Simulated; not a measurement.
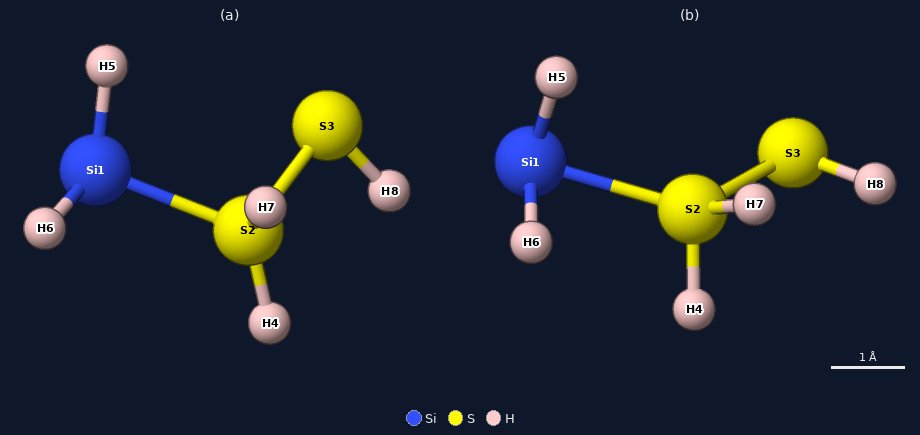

The structure of SiH$_{5}$S$_{2}$ (charge +1) before (left) and after (right) a relaxation, at one scale.

A ball-and-stick model, seen at a tilt.

The calculation used RKS PBE-D4/def2-SVP. Set-up: force threshold 0.03 eV/Å; at most 250 steps.

Q: Summarise the run.

A: The atom that moves furthest after the best rigid fit is H8 (0.71 Å). By element the largest moves are H 0.71 Å, S 0.69 Å, Si 0.41 Å. Some distances before and after: S2–S3 2.056 → 2.163 Å, Si1–H6 1.475 → 1.551 Å, Si1–S2 2.270 → 2.344 Å, Si1–H5 1.474 → 1.530 Å. Among the angles between lasting bonds that change: Si1–S2–H7 98.9° → 131.7°, S2–Si1–H6 100.6° → 73.1°, H4–S2–H7 115.7° → 95.2°. After 13 accepted moves (14 points after the start) the energy has fallen by 1.716 eV. Largest force component: 2.9 eV/Å at the start, 0.028 eV/Å at the end. The line search rejected the trial step at point 10 of the run, counted from 0.

The run behind this (8 atoms in its input) took 17 s of wall time on 2 threads of Arm Neoverse V2. The command was `dft run in.yaml --threads 2 --pin off --events-out ev --progress --plain --max-ram 4352MiB`. The host was shared, so the time is rough. The program was a development build.
